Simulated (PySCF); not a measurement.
**ICl (iodine monochloride) at PBE0/def2-TZVP (core potential)**

What is the vertical ionisation energy of ICl (iodine monochloride) at PBE0/def2-TZVP (core potential)? 

The calculation is run with PySCF 2.14.0.

2 further runs of the same task are left out: 2 set aside as unsound or not needed. Runs told in other sessions of the task aren't counted.

## (1) The molecule

The species is ICl (2 atoms), meant as a singlet with charge 0. SMILES: `ClI`. The shape is that of a GFN2-xTB optimisation.

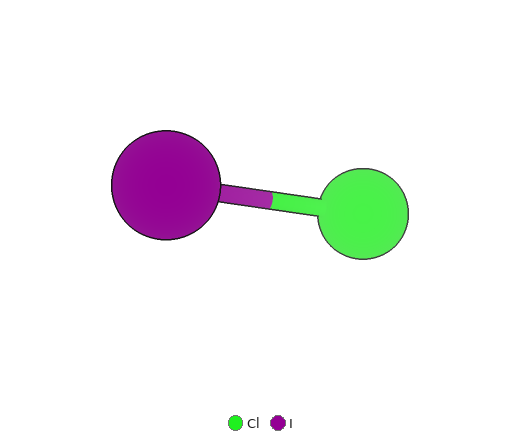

The structure, seen from a chosen angle (chlorine green, iodine purple).

## (2) A single-point energy at PBE0/def2-TZVP (core potential)

File mol.xyz:

```xyz
2
ClI
Cl     0.000000     0.000000     0.000000
I      0.000000     0.000000     2.306520
```

File job.py:

```python
from pyscf import gto, dft

molecule = gto.M(
    atom='mol.xyz',
    charge=0,
    basis='def2-tzvp',
    ecp={'I': 'def2-svp'},
    verbose=3,
    spin=0,
    max_memory=1860,
)

mf = dft.RKS(molecule, xc='pbe0')
mf.conv_tol = 1e-10
mf.grids.level = 5
mf.kernel()
if not mf.converged:
    mf = mf.newton().run(mf.mo_coeff, mf.mo_occ)

energy = mf.e_tot
print('E = %.10f Eh' % energy)
```

Started as:

```
$ OMP_NUM_THREADS=1 python job.py
```

The log of the run:

```text
converged SCF energy = -757.778691200739
E = -757.7786912007 Eh
```

Wall time 8.1 s (1 thread of Arm Neoverse V1, shared host); peak memory 0.4 GiB.

## (3) The doublet cation, same level

File run.py:

```python
from pyscf import gto, dft

mol = gto.Mole()
mol.atom = '''
Cl     0.000000     0.000000     0.000000
I      0.000000     0.000000     4.358691
'''
mol.unit = 'bohr'
mol.max_memory = 1860
mol.spin = 1
mol.ecp = {'I': 'def2-svp'}
mol.charge = 1
mol.basis = 'def2-tzvp'
mol.verbose = 4
mol.build()

myscf = dft.UKS(mol)
myscf.xc = 'pbe0'
myscf.conv_tol = 1e-10
myscf.grids.level = 5
myscf.kernel()
if not myscf.converged:
    myscf = myscf.newton().run(myscf.mo_coeff, myscf.mo_occ)

energy = myscf.e_tot
print('E = %.10f Eh' % energy)
```

Started as:

```
$ OMP_NUM_THREADS=1 python run.py
```

The log of the run:

```text
PySCF version 2.14.0

[INPUT] num. atoms = 2
[INPUT] num. electrons = 41
[INPUT] charge = 1
[INPUT] spin (= nelec alpha-beta = 2S) = 1
[INPUT] symmetry False subgroup None
[INPUT] Mole.unit = bohr
[INPUT] Symbol           X                Y                Z      unit          X                Y                Z       unit  Magmom
[INPUT]  1 Cl     0.000000000000   0.000000000000   0.000000000000 AA    0.000000000000   0.000000000000   0.000000000000 Bohr   0.0
[INPUT]  2 I      0.000000000000   0.000000000000   2.306519946642 AA    0.000000000000   0.000000000000   4.358691000000 Bohr   0.0

nuclear repulsion = 97.5063384855683
number of shells = 29
number of NR pGTOs = 158
number of NR cGTOs = 87
basis = def2-tzvp
ecp = {'I': 'def2-svp'}

[... 32 lines left out ...]
WARN: beta  nocc = 20  HOMO -0.712374936204784 >= LUMO -0.712374936204676
[... 1 line left out ...]
WARN: HOMO -0.712374936204778 >= LUMO -0.712374936204676
[... 62 lines left out ...]
converged SCF energy = -757.404321868373  <S^2> = 0.75397758  2S+1 = 2.0039736
E = -757.4043218684 Eh
```

Run time: 16 s. Hardware: 1 thread of Arm Neoverse V1, shared host; peak memory 0.41 GiB.

## (4) Outcome

Level: PBE0/def2-TZVP (core potential).

| quantity | value |
| --- | --- |
| singlet ICl: total energy | -757.77869 Eh |
| singlet ICl: dipole moment | 1.12 D |
| singlet ICl: HOMO energy | -7.79 eV |
| singlet ICl: LUMO energy | -3.39 eV |
| singlet ICl: HOMO–LUMO gap | 4.40 eV |
| doublet cation: total energy | -757.40432 Eh |
| doublet cation: HOMO energy (highest over α and β) | -14.69 eV |
| doublet cation: LUMO energy (lowest over α and β) | -12.58 eV |
| doublet cation: ⟨S²⟩ | 0.754 |
| vertical ionisation energy (to the doublet cation) | 10.187 eV |

In words: The vertical ionisation energy comes to 10.19 eV (983 kJ/mol). The negative HOMO energy of the first species, 7.79 eV, lies 2.40 eV below that difference.
